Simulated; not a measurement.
# Electron bands of H-GaAs-H chair monolayer

H-GaAs-H chair monolayer, with a = 4.044 Å in the plane. The plot shows bands calculated with the PBE functional (a plane-wave cutoff of 420 eV and 12 × 12 × 1 k-points). Zero is the top of the valence band.

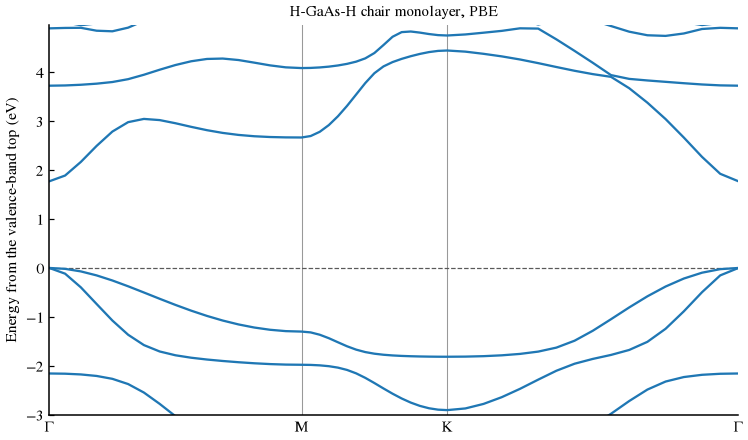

**Where on the path is the highest filled state?** At Γ.

**Where is the bottom of the conduction band?** At Γ.

**Is the gap on this path direct, and how large is it?** Direct, 1.77 eV.

Gaps from PBE tend to fall short of measured ones, often by a third or more. Spin–orbit coupling isn't included.

Run time: 12 s on 2 threads of Arm Neoverse V1, shared host (SCF, bands and DOS, PBE-D3(BJ), GaAsH2, 4 atoms, k-mesh 12×12×1, cutoff 420 eV).
